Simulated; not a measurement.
**Molecular dynamics of SiHCl$_{2}$F (part 1 of 3)**

The run: molecular dynamics of SiHCl$_{2}$F. Method and program: RKS PBE-D4/6-31G*.

It belongs to a series of runs on one base structure; here: dynamics from the start. Figures and captions count atoms from 1; the log counts them from 0 in places.

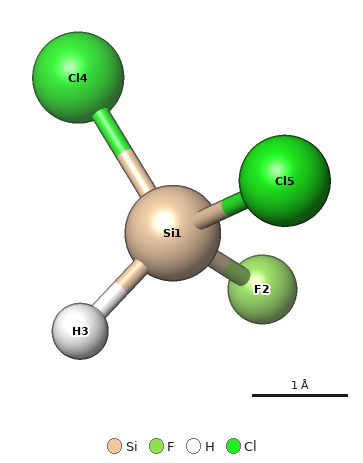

Figure 1. The input geometry (ball-and-stick view, seen at a tilt; atoms are numbered from 1 in the order of the input). Bond lengths as drawn: Cl–Si 2.05 Å, F–Si 1.61 Å and H–Si 1.48 Å.

## The input
```yaml
crystal:
  periodic: [false, false, false]
  atoms:
    - { symbol: Si, position_ang: [-0.014581, 0.0, -0.021062] }
    - { symbol: F, position_ang: [-0.030018, 0.0, 1.588968] }
    - { symbol: H, position_ang: [1.386716, 0.0, -0.508731] }
    - { symbol: Cl, position_ang: [-0.985859, 1.680122, -0.686988] }
    - { symbol: Cl, position_ang: [-0.985859, -1.680122, -0.686988] }
basis:
  gaussian: { orbitals: "6-31G*" }
hamiltonian:
  xc: pbe
  dispersion: d4
md:
  timestep: 0.5
  n_steps: 250
  ensemble: nvt_nose_hoover
  temperature: 700.0
  initial_velocities: maxwell_boltzmann
  seed: 821800
  nose_hoover: { tau: 300.0, chain_length: 1 }
  temperature_schedule:
    - { n_steps: 62, end_temperature: 700.0 }
    - { n_steps: 188, end_temperature: 2100.0 }
```

Machine: 2 threads of Arm Neoverse V2, 24 GiB of memory available, shared host.

Run as:
```bash
dft run input.yaml --threads 2 --pin off --max-ram 3072MiB --backend cpu --events-out ev --progress --plain --runs-dir out
```

## What the program printed
```
Engine: dft, aarch64-unknown-linux-gnu
Functional definition: PBE
  parameter kappa = 0.804
  parameter beta = 0.06672455060314922
  exchange = pbe_x(kappa = kappa, mu = beta*pi^2/3)
  correlation = pbe_c(beta = beta)
828 factors; their error is unknown
mean field evaluation 1: about -35640.4192 eV, gradient 3.0e1 eV
mean field evaluation 2: about -35635.9558 eV, gradient 6.3e1 eV
mean field evaluation 4: about -35641.9710 eV, gradient 1.7e0 eV
mean field evaluation 8: about -35641.9813 eV, gradient 3.4e-2 eV
mean field evaluation 16: about -35641.9278 eV, gradient 2.5e-5 eV
mean field -35641.92784712 eV, -1309.8166894152 hartree, gradient 2.5e-5 eV, S^2 0.000000; 0 other end points of the search recorded, 0 dependent functions left out
the calculation of the forces begins
reference -35641.92787807 eV, -1309.8166905528 hartree; 29, 29 occupied and 45, 45 virtual orbitals, 828 factors
md step     0: t =     0.00 fs  T =   700.0 K (target 700.0 K)  F+E_penalty+E_count = -35642.07011389 eV  E_kin = 0.271446 eV  conserved = -35641.79866789 eV  (27 SCF iters)
these checks for a lower state are left out or cut short: starts, cluster_reference, orbital_swaps, neighbouring_geometries, increment
828 factors; their error is unknown
mean field -35641.92646909 eV, -1309.8166387737 hartree, gradient 2.6e-5 eV, S^2 0.000000; 0 other end points of the search recorded, 0 dependent functions left out
the calculation of the forces begins
reference -35641.92650005 eV, -1309.8166399115 hartree; 29, 29 occupied and 45, 45 virtual orbitals, 828 factors
md step     1: t =     0.50 fs  T =   696.6 K (target 700.0 K)  F+E_penalty+E_count = -35642.06880493 eV  E_kin = 0.270139 eV  conserved = -35641.79866629 eV  (28 SCF iters, 3 dispersion substeps)
[... from here on the SCF iterations and repeated set-up lines of each step are left out, up to the last step ...]
md step     2: t =     1.00 fs  T =   686.8 K (target 700.0 K)  F+E_penalty+E_count = -35642.06497205 eV  E_kin = 0.266315 eV  conserved = -35641.79865668 eV  (27 SCF iters, 3 dispersion substeps)
md step     3: t =     1.50 fs  T =   670.8 K (target 700.0 K)  F+E_penalty+E_count = -35642.05877773 eV  E_kin = 0.260138 eV  conserved = -35641.79864003 eV  (27 SCF iters, 3 dispersion substeps)
md step     4: t =     2.00 fs  T =   649.5 K (target 700.0 K)  F+E_penalty+E_count = -35642.05049472 eV  E_kin = 0.251877 eV  conserved = -35641.79861813 eV  (27 SCF iters, 3 dispersion substeps)
md step     5: t =     2.50 fs  T =   623.8 K (target 700.0 K)  F+E_penalty+E_count = -35642.04047910 eV  E_kin = 0.241887 eV  conserved = -35641.79859283 eV  (28 SCF iters, 3 dispersion substeps)
md step     6: t =     3.00 fs  T =   594.6 K (target 700.0 K)  F+E_penalty+E_count = -35642.02913933 eV  E_kin = 0.230574 eV  conserved = -35641.79856625 eV  (27 SCF iters, 3 dispersion substeps)
md step     7: t =     3.50 fs  T =   563.1 K (target 700.0 K)  F+E_penalty+E_count = -35642.01690343 eV  E_kin = 0.218364 eV  conserved = -35641.79854024 eV  (27 SCF iters, 3 dispersion substeps)
md step     8: t =     4.00 fs  T =   530.4 K (target 700.0 K)  F+E_penalty+E_count = -35642.00418924 eV  E_kin = 0.205675 eV  conserved = -35641.79851624 eV  (27 SCF iters, 3 dispersion substeps)
md step     9: t =     4.50 fs  T =   497.4 K (target 700.0 K)  F+E_penalty+E_count = -35641.99137995 eV  E_kin = 0.192887 eV  conserved = -35641.79849546 eV  (28 SCF iters, 3 dispersion substeps)
md step    10: t =     5.00 fs  T =   465.0 K (target 700.0 K)  F+E_penalty+E_count = -35641.97880628 eV  E_kin = 0.180332 eV  conserved = -35641.79847851 eV  (27 SCF iters, 3 dispersion substeps)
md step    11: t =     5.50 fs  T =   433.9 K (target 700.0 K)  F+E_penalty+E_count = -35641.96673723 eV  E_kin = 0.168277 eV  conserved = -35641.79846556 eV  (27 SCF iters, 3 dispersion substeps)
md step    12: t =     6.00 fs  T =   404.7 K (target 700.0 K)  F+E_penalty+E_count = -35641.95537929 eV  E_kin = 0.156930 eV  conserved = -35641.79845601 eV  (28 SCF iters, 3 dispersion substeps)
md step    13: t =     6.50 fs  T =   377.6 K (target 700.0 K)  F+E_penalty+E_count = -35641.94488464 eV  E_kin = 0.146445 eV  conserved = -35641.79844896 eV  (27 SCF iters, 3 dispersion substeps)
md step    14: t =     7.00 fs  T =   353.1 K (target 700.0 K)  F+E_penalty+E_count = -35641.93536593 eV  E_kin = 0.136934 eV  conserved = -35641.79844330 eV  (27 SCF iters, 3 dispersion substeps)
md step    15: t =     7.50 fs  T =   331.3 K (target 700.0 K)  F+E_penalty+E_count = -35641.92691525 eV  E_kin = 0.128491 eV  conserved = -35641.79843792 eV  (27 SCF iters, 3 dispersion substeps)
md step    16: t =     8.00 fs  T =   312.6 K (target 700.0 K)  F+E_penalty+E_count = -35641.91962274 eV  E_kin = 0.121207 eV  conserved = -35641.79843162 eV  (27 SCF iters, 3 dispersion substeps)
md step    17: t =     8.50 fs  T =   297.0 K (target 700.0 K)  F+E_penalty+E_count = -35641.91359152 eV  E_kin = 0.115186 eV  conserved = -35641.79842425 eV  (27 SCF iters, 3 dispersion substeps)
md step    18: t =     9.00 fs  T =   285.1 K (target 700.0 K)  F+E_penalty+E_count = -35641.90894119 eV  E_kin = 0.110547 eV  conserved = -35641.79841637 eV  (27 SCF iters, 3 dispersion substeps)
md step    19: t =     9.50 fs  T =   277.0 K (target 700.0 K)  F+E_penalty+E_count = -35641.90579845 eV  E_kin = 0.107414 eV  conserved = -35641.79840942 eV  (25 SCF iters, 3 dispersion substeps)
md step    20: t =    10.00 fs  T =   273.1 K (target 700.0 K)  F+E_penalty+E_count = -35641.90427379 eV  E_kin = 0.105897 eV  conserved = -35641.79840554 eV  (27 SCF iters, 3 dispersion substeps)
md step    21: t =    10.50 fs  T =   273.5 K (target 700.0 K)  F+E_penalty+E_count = -35641.90442754 eV  E_kin = 0.106053 eV  conserved = -35641.79840705 eV  (28 SCF iters, 3 dispersion substeps)
md step    22: t =    11.00 fs  T =   278.1 K (target 700.0 K)  F+E_penalty+E_count = -35641.90623330 eV  E_kin = 0.107855 eV  conserved = -35641.79841585 eV  (28 SCF iters, 3 dispersion substeps)
md step    23: t =    11.50 fs  T =   286.7 K (target 700.0 K)  F+E_penalty+E_count = -35641.90954867 eV  E_kin = 0.111158 eV  conserved = -35641.79843275 eV  (27 SCF iters, 3 dispersion substeps)
md step    24: t =    12.00 fs  T =   298.3 K (target 700.0 K)  F+E_penalty+E_count = -35641.91410334 eV  E_kin = 0.115693 eV  conserved = -35641.79845741 eV  (27 SCF iters, 3 dispersion substeps)
md step    25: t =    12.50 fs  T =   312.2 K (target 700.0 K)  F+E_penalty+E_count = -35641.91950851 eV  E_kin = 0.121075 eV  conserved = -35641.79848693 eV  (27 SCF iters, 3 dispersion substeps)
md step    26: t =    13.00 fs  T =   327.1 K (target 700.0 K)  F+E_penalty+E_count = -35641.92529301 eV  E_kin = 0.126834 eV  conserved = -35641.79851835 eV  (28 SCF iters, 3 dispersion substeps)
md step    27: t =    13.50 fs  T =   341.6 K (target 700.0 K)  F+E_penalty+E_count = -35641.93095351 eV  E_kin = 0.132472 eV  conserved = -35641.79854818 eV  (27 SCF iters, 3 dispersion substeps)
md step    28: t =    14.00 fs  T =   354.6 K (target 700.0 K)  F+E_penalty+E_count = -35641.93601223 eV  E_kin = 0.137515 eV  conserved = -35641.79857275 eV  (27 SCF iters, 3 dispersion substeps)
md step    29: t =    14.50 fs  T =   365.1 K (target 700.0 K)  F+E_penalty+E_count = -35641.94007125 eV  E_kin = 0.141565 eV  conserved = -35641.79858970 eV  (28 SCF iters, 3 dispersion substeps)
md step    30: t =    15.00 fs  T =   372.2 K (target 700.0 K)  F+E_penalty+E_count = -35641.94285133 eV  E_kin = 0.144346 eV  conserved = -35641.79859795 eV  (27 SCF iters, 3 dispersion substeps)
md step    31: t =    15.50 fs  T =   375.8 K (target 700.0 K)  F+E_penalty+E_count = -35641.94421101 eV  E_kin = 0.145716 eV  conserved = -35641.79859743 eV  (28 SCF iters, 3 dispersion substeps)
md step    32: t =    16.00 fs  T =   375.6 K (target 700.0 K)  F+E_penalty+E_count = -35641.94414554 eV  E_kin = 0.145669 eV  conserved = -35641.79858910 eV  (27 SCF iters, 3 dispersion substeps)
md step    33: t =    16.50 fs  T =   372.2 K (target 700.0 K)  F+E_penalty+E_count = -35641.94276935 eV  E_kin = 0.144317 eV  conserved = -35641.79857572 eV  (28 SCF iters, 3 dispersion substeps)
md step    34: t =    17.00 fs  T =   365.8 K (target 700.0 K)  F+E_penalty+E_count = -35641.94028300 eV  E_kin = 0.141858 eV  conserved = -35641.79855930 eV  (28 SCF iters, 3 dispersion substeps)
md step    35: t =    17.50 fs  T =   357.3 K (target 700.0 K)  F+E_penalty+E_count = -35641.93693755 eV  E_kin = 0.138541 eV  conserved = -35641.79854204 eV  (27 SCF iters, 3 dispersion substeps)
md step    36: t =    18.00 fs  T =   347.2 K (target 700.0 K)  F+E_penalty+E_count = -35641.93299740 eV  E_kin = 0.134627 eV  conserved = -35641.79852607 eV  (28 SCF iters, 3 dispersion substeps)
md step    37: t =    18.50 fs  T =   336.2 K (target 700.0 K)  F+E_penalty+E_count = -35641.92870707 eV  E_kin = 0.130361 eV  conserved = -35641.79851295 eV  (28 SCF iters, 3 dispersion substeps)
md step    38: t =    19.00 fs  T =   324.8 K (target 700.0 K)  F+E_penalty+E_count = -35641.92426595 eV  E_kin = 0.125940 eV  conserved = -35641.79850383 eV  (25 SCF iters, 3 dispersion substeps)
md step    39: t =    19.50 fs  T =   313.3 K (target 700.0 K)  F+E_penalty+E_count = -35641.91981217 eV  E_kin = 0.121502 eV  conserved = -35641.79849913 eV  (27 SCF iters, 3 dispersion substeps)
md step    40: t =    20.00 fs  T =   302.0 K (target 700.0 K)  F+E_penalty+E_count = -35641.91541658 eV  E_kin = 0.117119 eV  conserved = -35641.79849797 eV  (28 SCF iters, 3 dispersion substeps)
md step    41: t =    20.50 fs  T =   290.9 K (target 700.0 K)  F+E_penalty+E_count = -35641.91108998 eV  E_kin = 0.112801 eV  conserved = -35641.79850005 eV  (28 SCF iters, 3 dispersion substeps)
md step    42: t =    21.00 fs  T =   279.8 K (target 700.0 K)  F+E_penalty+E_count = -35641.90679583 eV  E_kin = 0.108514 eV  conserved = -35641.79850342 eV  (28 SCF iters, 3 dispersion substeps)
md step    43: t =    21.50 fs  T =   268.7 K (target 700.0 K)  F+E_penalty+E_count = -35641.90247577 eV  E_kin = 0.104202 eV  conserved = -35641.79850657 eV  (28 SCF iters, 3 dispersion substeps)
md step    44: t =    22.00 fs  T =   257.4 K (target 700.0 K)  F+E_penalty+E_count = -35641.89807717 eV  E_kin = 0.099813 eV  conserved = -35641.79850750 eV  (28 SCF iters, 3 dispersion substeps)
md step    45: t =    22.50 fs  T =   245.8 K (target 700.0 K)  F+E_penalty+E_count = -35641.89358384 eV  E_kin = 0.095333 eV  conserved = -35641.79850458 eV  (28 SCF iters, 3 dispersion substeps)
md step    46: t =    23.00 fs  T =   234.2 K (target 700.0 K)  F+E_penalty+E_count = -35641.88904155 eV  E_kin = 0.090810 eV  conserved = -35641.79849626 eV  (27 SCF iters, 3 dispersion substeps)
md step    47: t =    23.50 fs  T =   222.7 K (target 700.0 K)  F+E_penalty+E_count = -35641.88457636 eV  E_kin = 0.086368 eV  conserved = -35641.79848320 eV  (28 SCF iters, 3 dispersion substeps)
md step    48: t =    24.00 fs  T =   212.0 K (target 700.0 K)  F+E_penalty+E_count = -35641.88039433 eV  E_kin = 0.082213 eV  conserved = -35641.79846640 eV  (28 SCF iters, 3 dispersion substeps)
md step    49: t =    24.50 fs  T =   202.7 K (target 700.0 K)  F+E_penalty+E_count = -35641.87676558 eV  E_kin = 0.078613 eV  conserved = -35641.79844731 eV  (28 SCF iters, 3 dispersion substeps)
md step    50: t =    25.00 fs  T =   195.6 K (target 700.0 K)  F+E_penalty+E_count = -35641.87399255 eV  E_kin = 0.075868 eV  conserved = -35641.79842911 eV  (22 SCF iters, 3 dispersion substeps)
md step    51: t =    25.50 fs  T =   191.5 K (target 700.0 K)  F+E_penalty+E_count = -35641.87236291 eV  E_kin = 0.074263 eV  conserved = -35641.79841485 eV  (22 SCF iters, 3 dispersion substeps)
md step    52: t =    26.00 fs  T =   190.9 K (target 700.0 K)  F+E_penalty+E_count = -35641.87210090 eV  E_kin = 0.074018 eV  conserved = -35641.79840727 eV  (21 SCF iters, 3 dispersion substeps)
md step    53: t =    26.50 fs  T =   194.1 K (target 700.0 K)  F+E_penalty+E_count = -35641.87332542 eV  E_kin = 0.075253 eV  conserved = -35641.79840793 eV  (22 SCF iters, 3 dispersion substeps)
md step    54: t =    27.00 fs  T =   201.0 K (target 700.0 K)  F+E_penalty+E_count = -35641.87602609 eV  E_kin = 0.077955 eV  conserved = -35641.79841694 eV  (22 SCF iters, 3 dispersion substeps)
md step    55: t =    27.50 fs  T =   211.4 K (target 700.0 K)  F+E_penalty+E_count = -35641.88006226 eV  E_kin = 0.081988 eV  conserved = -35641.79843249 eV  (22 SCF iters, 3 dispersion substeps)
md step    56: t =    28.00 fs  T =   224.6 K (target 700.0 K)  F+E_penalty+E_count = -35641.88518728 eV  E_kin = 0.087106 eV  conserved = -35641.79845235 eV  (22 SCF iters, 3 dispersion substeps)
md step    57: t =    28.50 fs  T =   239.8 K (target 700.0 K)  F+E_penalty+E_count = -35641.89108799 eV  E_kin = 0.092999 eV  conserved = -35641.79847333 eV  (22 SCF iters, 3 dispersion substeps)
md step    58: t =    29.00 fs  T =   256.2 K (target 700.0 K)  F+E_penalty+E_count = -35641.89743303 eV  E_kin = 0.099341 eV  conserved = -35641.79849200 eV  (26 SCF iters, 3 dispersion substeps)
md step    59: t =    29.50 fs  T =   272.9 K (target 700.0 K)  F+E_penalty+E_count = -35641.90392011 eV  E_kin = 0.105829 eV  conserved = -35641.79850745 eV  (28 SCF iters, 3 dispersion substeps)
md step    60: t =    30.00 fs  T =   289.4 K (target 700.0 K)  F+E_penalty+E_count = -35641.91030602 eV  E_kin = 0.112222 eV  conserved = -35641.79851846 eV  (28 SCF iters, 3 dispersion substeps)
md step    61: t =    30.50 fs  T =   305.2 K (target 700.0 K)  F+E_penalty+E_count = -35641.91642347 eV  E_kin = 0.118354 eV  conserved = -35641.79852405 eV  (28 SCF iters, 3 dispersion substeps)
md step    62: t =    31.00 fs  T =   320.1 K (target 700.0 K)  F+E_penalty+E_count = -35641.92218290 eV  E_kin = 0.124132 eV  conserved = -35641.79852589 eV  (28 SCF iters, 3 dispersion substeps)
md step    63: t =    31.50 fs  T =   334.0 K (target 703.7 K)  F+E_penalty+E_count = -35641.92755507 eV  E_kin = 0.129527 eV  conserved = -35641.79852554 eV  (27 SCF iters, 3 dispersion substeps)
md step    64: t =    32.00 fs  T =   347.0 K (target 711.2 K)  F+E_penalty+E_count = -35641.93254750 eV  E_kin = 0.134544 eV  conserved = -35641.79852474 eV  (28 SCF iters, 3 dispersion substeps)
md step    65: t =    32.50 fs  T =   359.0 K (target 718.6 K)  F+E_penalty+E_count = -35641.93717669 eV  E_kin = 0.139197 eV  conserved = -35641.79852523 eV  (27 SCF iters, 3 dispersion substeps)
md step    66: t =    33.00 fs  T =   370.0 K (target 726.1 K)  F+E_penalty+E_count = -35641.94144101 eV  E_kin = 0.143485 eV  conserved = -35641.79852799 eV  (28 SCF iters, 3 dispersion substeps)
md step    67: t =    33.50 fs  T =   380.0 K (target 733.5 K)  F+E_penalty+E_count = -35641.94530096 eV  E_kin = 0.147365 eV  conserved = -35641.79853452 eV  (27 SCF iters, 3 dispersion substeps)
md step    68: t =    34.00 fs  T =   388.7 K (target 741.0 K)  F+E_penalty+E_count = -35641.94866347 eV  E_kin = 0.150746 eV  conserved = -35641.79854443 eV  (28 SCF iters, 3 dispersion substeps)
md step    69: t =    34.50 fs  T =   395.8 K (target 748.4 K)  F+E_penalty+E_count = -35641.95138042 eV  E_kin = 0.153479 eV  conserved = -35641.79855761 eV  (27 SCF iters, 3 dispersion substeps)
md step    70: t =    35.00 fs  T =   400.7 K (target 755.9 K)  F+E_penalty+E_count = -35641.95325335 eV  E_kin = 0.155367 eV  conserved = -35641.79857258 eV  (28 SCF iters, 3 dispersion substeps)
md step    71: t =    35.50 fs  T =   402.8 K (target 763.3 K)  F+E_penalty+E_count = -35641.95405144 eV  E_kin = 0.156180 eV  conserved = -35641.79858819 eV  (28 SCF iters, 3 dispersion substeps)
md step    72: t =    36.00 fs  T =   401.5 K (target 770.7 K)  F+E_penalty+E_count = -35641.95353529 eV  E_kin = 0.155681 eV  conserved = -35641.79860248 eV  (28 SCF iters, 3 dispersion substeps)
md step    73: t =    36.50 fs  T =   396.2 K (target 778.2 K)  F+E_penalty+E_count = -35641.95148864 eV  E_kin = 0.153655 eV  conserved = -35641.79861315 eV  (28 SCF iters, 3 dispersion substeps)
md step    74: t =    37.00 fs  T =   386.7 K (target 785.6 K)  F+E_penalty+E_count = -35641.94775276 eV  E_kin = 0.149946 eV  conserved = -35641.79861770 eV  (26 SCF iters, 3 dispersion substeps)
md step    75: t =    37.50 fs  T =   372.6 K (target 793.1 K)  F+E_penalty+E_count = -35641.94226056 eV  E_kin = 0.144487 eV  conserved = -35641.79861475 eV  (28 SCF iters, 3 dispersion substeps)
md step    76: t =    38.00 fs  T =   354.1 K (target 800.5 K)  F+E_penalty+E_count = -35641.93506189 eV  E_kin = 0.137329 eV  conserved = -35641.79860351 eV  (28 SCF iters, 3 dispersion substeps)
md step    77: t =    38.50 fs  T =   331.8 K (target 808.0 K)  F+E_penalty+E_count = -35641.92633783 eV  E_kin = 0.128653 eV  conserved = -35641.79858462 eV  (26 SCF iters, 3 dispersion substeps)
md step    78: t =    39.00 fs  T =   306.3 K (target 815.4 K)  F+E_penalty+E_count = -35641.91639607 eV  E_kin = 0.118764 eV  conserved = -35641.79855878 eV  (28 SCF iters, 3 dispersion substeps)
md step    79: t =    39.50 fs  T =   278.7 K (target 822.9 K)  F+E_penalty+E_count = -35641.90565137 eV  E_kin = 0.108074 eV  conserved = -35641.79852859 eV  (28 SCF iters, 3 dispersion substeps)
md step    80: t =    40.00 fs  T =   250.3 K (target 830.3 K)  F+E_penalty+E_count = -35641.89458548 eV  E_kin = 0.097064 eV  conserved = -35641.79849644 eV  (27 SCF iters, 3 dispersion substeps)
md step    81: t =    40.50 fs  T =   222.4 K (target 837.8 K)  F+E_penalty+E_count = -35641.88370119 eV  E_kin = 0.086230 eV  conserved = -35641.79846672 eV  (28 SCF iters, 3 dispersion substeps)
md step    82: t =    41.00 fs  T =   196.1 K (target 845.2 K)  F+E_penalty+E_count = -35641.87346867 eV  E_kin = 0.076041 eV  conserved = -35641.79844183 eV  (27 SCF iters, 3 dispersion substeps)
md step    83: t =    41.50 fs  T =   172.5 K (target 852.7 K)  F+E_penalty+E_count = -35641.86428539 eV  E_kin = 0.066893 eV  conserved = -35641.79842326 eV  (27 SCF iters, 3 dispersion substeps)
md step    84: t =    42.00 fs  T =   152.4 K (target 860.1 K)  F+E_penalty+E_count = -35641.85645088 eV  E_kin = 0.059086 eV  conserved = -35641.79841121 eV  (28 SCF iters, 3 dispersion substeps)
md step    85: t =    42.50 fs  T =   136.2 K (target 867.6 K)  F+E_penalty+E_count = -35641.85016208 eV  E_kin = 0.052818 eV  conserved = -35641.79840476 eV  (27 SCF iters, 3 dispersion substeps)
md step    86: t =    43.00 fs  T =   124.3 K (target 875.0 K)  F+E_penalty+E_count = -35641.84552688 eV  E_kin = 0.048198 eV  conserved = -35641.79840225 eV  (22 SCF iters, 3 dispersion substeps)
md step    87: t =    43.50 fs  T =   116.7 K (target 882.4 K)  F+E_penalty+E_count = -35641.84258983 eV  E_kin = 0.045273 eV  conserved = -35641.79840180 eV  (22 SCF iters, 3 dispersion substeps)
md step    88: t =    44.00 fs  T =   113.6 K (target 889.9 K)  F+E_penalty+E_count = -35641.84136112 eV  E_kin = 0.044056 eV  conserved = -35641.79840188 eV  (22 SCF iters, 3 dispersion substeps)
md step    89: t =    44.50 fs  T =   114.9 K (target 897.3 K)  F+E_penalty+E_count = -35641.84184056 eV  E_kin = 0.044547 eV  conserved = -35641.79840165 eV  (22 SCF iters, 3 dispersion substeps)
md step    90: t =    45.00 fs  T =   120.6 K (target 904.8 K)  F+E_penalty+E_count = -35641.84403110 eV  E_kin = 0.046751 eV  conserved = -35641.79840107 eV  (22 SCF iters, 3 dispersion substeps)
md step    91: t =    45.50 fs  T =   130.7 K (target 912.2 K)  F+E_penalty+E_count = -35641.84793988 eV  E_kin = 0.050673 eV  conserved = -35641.79840079 eV  (21 SCF iters, 3 dispersion substeps)
```

Run time: the PBE-D4/6-31G* dynamics run behind this (5 atoms in its input) took 4.1 min of wall time on 2 threads of Arm Neoverse V2. The machine was shared, and the program was a development build.
